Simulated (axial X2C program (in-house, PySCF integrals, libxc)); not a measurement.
Relativistic diatomic calculation, with input and output: HsF⁺

System: HsF⁺. The reference is closed-shell HsF⁺; the roots are vertical excitation energies. The distance is the PBE0 minimum at charge 1.
Method: EOM-EE-CCSD, two-component X2C with atomic mean-field Coulomb and Gaunt terms, Hs dyall-acv3z, F dyall-av3z (cores contracted) (axial X2C program (in-house, PySCF integrals, libxc)).

### Key numbers

- outcome: converged
- HF energy of the reference HsF⁺: −42862.02236 hartree
- MP2 energy of the reference HsF⁺: −42862.48647 hartree
- CCSD energy of the reference HsF⁺ (with the MP2 share of the virtual spinors left out of the coupled-cluster step): −42862.50475 hartree
- CCSD(T) energy of the reference HsF⁺: −42862.52495 hartree
- T1 diagnostic (spinor form; for a closed shell √2 times the usual value): 0.051
- hardware: 1 thread of Arm Neoverse V2, 24 GiB of memory available, shared host
- wall time: 61 s
- peak memory: 0.93 GiB

### The input
```
{"zs": [108, 9], "q": 1, "bas": ["dyall-acv3z", "dyall-av3z"], "r0": 1.98, "eom": "ee", "thr": -2.0, "nmax": 88}
```

The line is the task of a batch: nuclear charges, charge, bases, a first guess of the distance and further settings. This report covers the levels named above. The log is that of the reference distance 1.802 Å.

The run was one of a batch that the task file lists, launched with:
```bash
python <driver script> task.json out
```

### Log
```
two-component X2C + atomic mean field  HF
basis functions 284  fitting functions 1264  grid points 5076
iter        total energy     max residual
   1     -42861.957552106     3.23e+00
   2     -42862.017788924     2.23e-02
   3     -42862.019784954     2.58e-01
   4     -42862.021579466     3.47e-02
   5     -42862.021937197     2.00e-02
   6     -42862.022252920     4.23e-02
   7     -42862.022334419     1.38e-02
   8     -42862.022352925     1.56e-03
   9     -42862.022356071     3.23e-03
  10     -42862.022357712     1.46e-03
  11     -42862.022358321     4.24e-04
  12     -42862.022358397     2.87e-04
  13     -42862.022358415     3.11e-05
  14     -42862.022358417     2.96e-05
  15     -42862.022358418     2.23e-05
  16     -42862.022358419     3.25e-06
  17     -42862.022358420     1.33e-05
  18     -42862.022358420     1.08e-05
  19     -42862.022358420     2.84e-06
  20     -42862.022358420     9.50e-08
converged
one-electron -58232.98585803  Coulomb 15804.82413383  exact exchange -664.71371574  xc functional 0.00000000  nuclear repulsion 285.43853996  atomic mean-field constant -54.58545845
correlated 14  virtual 348  natural virtual 88  E(MP2) -0.464115327  MP2 remainder -0.093520131
iter   CCSD correlation   residual
   1     -0.359671225   2.08e-01
   2     -0.374256201   1.39e-01
   3     -0.384938004   7.99e-02
   4     -0.386792997   4.32e-02
   5     -0.387668229   2.70e-02
   6     -0.388190528   1.66e-02
   7     -0.388396602   1.19e-02
   8     -0.388589874   8.77e-03
   9     -0.388756054   6.29e-03
  10     -0.388803918   4.51e-03
  11     -0.388841968   3.47e-03
  12     -0.388826560   2.97e-03
  13     -0.388849331   2.43e-03
  14     -0.388837543   2.01e-03
  15     -0.388849919   1.69e-03
  16     -0.388861389   1.42e-03
  17     -0.388863086   1.20e-03
  18     -0.388878846   9.93e-04
  19     -0.388873501   7.57e-04
  20     -0.388880079   5.47e-04
  21     -0.388876844   3.92e-04
  22     -0.388876725   2.98e-04
  23     -0.388876446   2.30e-04
  24     -0.388875924   1.82e-04
  25     -0.388875232   1.43e-04
  26     -0.388874365   1.13e-04
  27     -0.388872237   9.00e-05
  28     -0.388872152   7.60e-05
  29     -0.388870671   6.81e-05
  30     -0.388870722   6.15e-05
  31     -0.388870360   5.62e-05
  32     -0.388870172   5.08e-05
  33     -0.388870063   4.38e-05
  34     -0.388869627   3.63e-05
  35     -0.388869054   2.99e-05
  36     -0.388869045   2.45e-05
  37     -0.388868532   2.03e-05
  38     -0.388868822   1.55e-05
  39     -0.388868764   1.12e-05
  40     -0.388868876   8.28e-06
  41     -0.388868967   6.20e-06
  42     -0.388868975   4.96e-06
(T) -0.020206600891999313  T1 0.0510  D1 0.1021  max T2 0.133
EOM-EE-CCSD roots
2*Omega      energy/Eh   energy/eV  one-particle weight
    0       0.01840599      0.5009      0.956
    0       0.02274338      0.6189      0.238
    0       0.04973641      1.3534      0.890
    0       0.06544327      1.7808      0.830
    0       0.07212280      1.9626      0.368
    2      -0.00440540     -0.1199      0.925
    2       0.03278264      0.8921      0.210
    2       0.03749571      1.0203      0.811
    2       0.05435912      1.4792      0.715
    4      -0.04677646     -1.2729      0.911
    4       0.01566753      0.4263      0.902
    4       0.04723963      1.2855      0.646
    6      -0.03729761     -1.0149      0.924
```

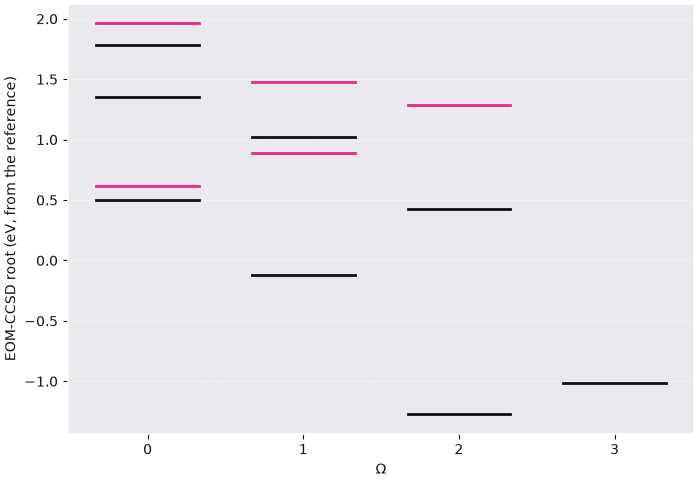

**Figure 1.** EOM-CCSD roots by Ω at 1.80 Å; roots whose one-particle weight is under 0.8 have the second colour. The lowest has Ω = 2 and lies at −1.273 eV, with one-particle weight 0.91. 5 of the 13 roots are less well described at this level.
